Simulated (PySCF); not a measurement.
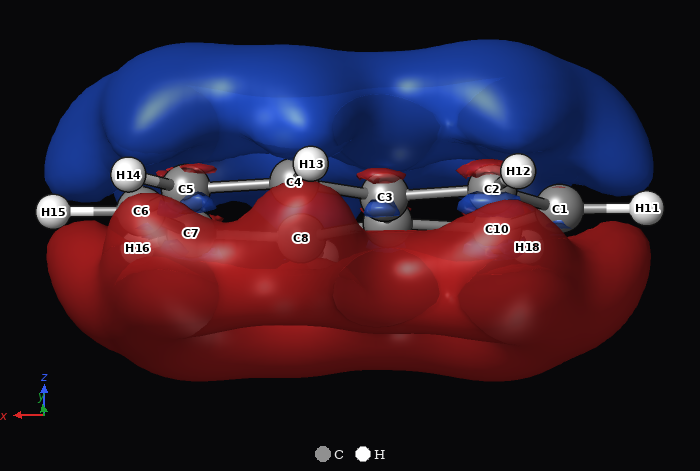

Figure. C10H8, SMILES `C1=CC2=CC=CC=CC2=C1`. Change of the electron density in a uniform field of 0.21 V/Å, surfaces at ±0.0006 e/Å³ (red: gain, blue: loss).

PySCF calculation, ωB97X/6-31+G*, gas phase; geometry: GFN2-xTB. No frequency check shows the geometry to be a minimum. The basis has diffuse s and p functions alone, which still leaves polarisabilities too small, most of all across bonds.

Coordinates in Å:

```
C1      -2.6893    0.0000    0.0000
C2      -1.8866    1.1368    0.0000
C3      -0.5467    0.7436    0.0000
C4       0.5474    1.5877    0.0000
C5       1.8950    1.2576    0.0000
C6       2.4825    0.0000    0.0000
C7       1.8950   -1.2576    0.0000
C8       0.5474   -1.5877    0.0000
C9      -0.5467   -0.7436    0.0000
C10     -1.8866   -1.1368    0.0000
H11     -3.7656   -0.0001    0.0000
H12     -2.2339    2.1539    0.0000
H13      0.3158    2.6478    0.0000
H14      2.5836    2.0940    0.0000
H15      3.5669   -0.0001    0.0000
H16      2.5836   -2.0940    0.0000
H17      0.3158   -2.6478    0.0000
H18     -2.2339   -2.1539    0.0000
```

The field was applied in both directions; the picture shows the one opposite to the script's first.

Along which Cartesian direction does the field point?

Answer. Along +z: electrons gather on the −z side, against the field.

How large is the response?

Answer. The induced dipole is 0.62 D (along the field); α along this axis, from the fields in both directions, is 61 bohr³ (9.0 Å³).

Run time: the PySCF run behind this (18 atoms in its input) took 2.3 min on one thread of Arm Neoverse V2. The host was shared with other jobs.
